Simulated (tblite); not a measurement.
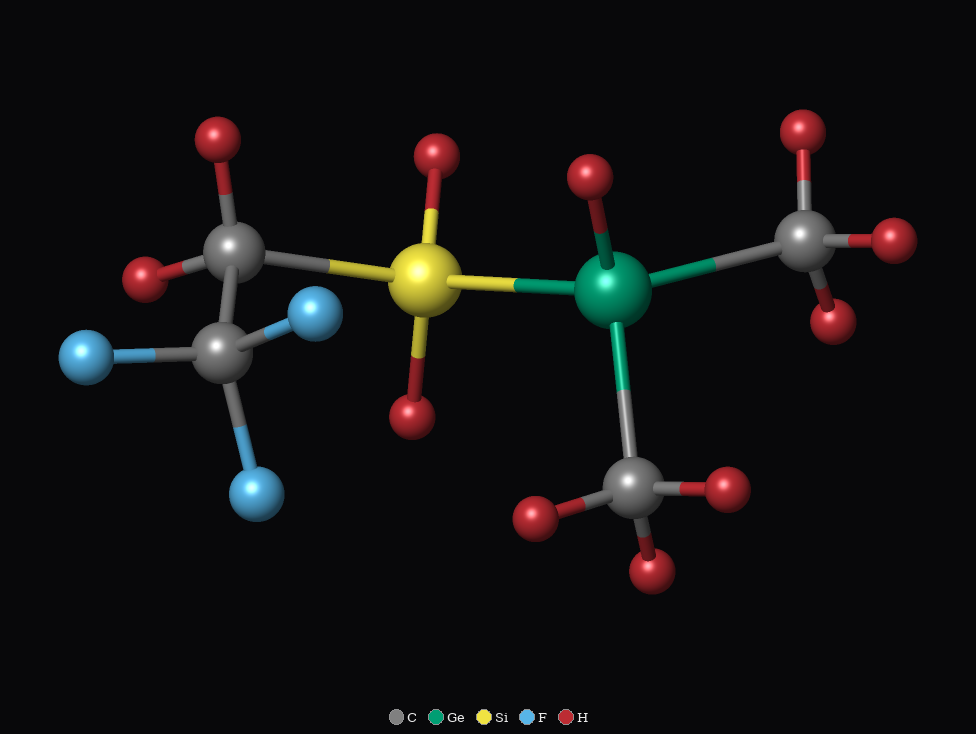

Simulated data, not a measurement (program: tblite).

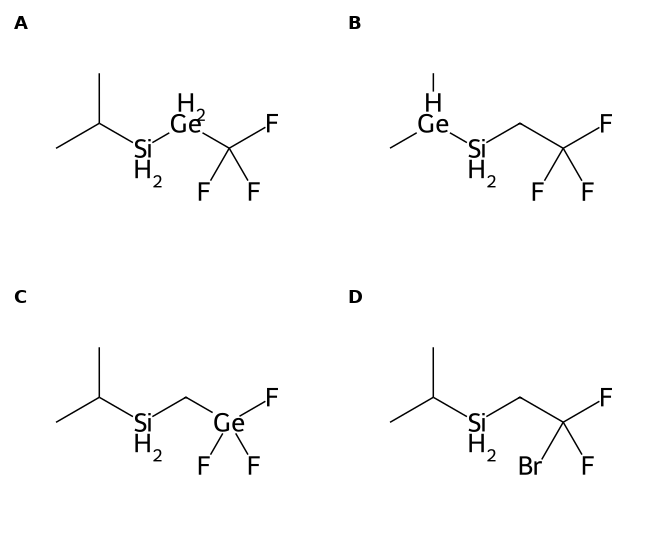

**The first picture shows one of the molecules drawn in the second. Which?**

B, `[CH3][GeH]([CH3])[SiH2]CC(F)(F)F`.

Timing: 4 timed runs behind this (inputs of 20 atoms) took 1.7 to 1.8 s of wall time each, on one thread of Arm Neoverse N1. The hosts were shared with other jobs, which can slow a run.
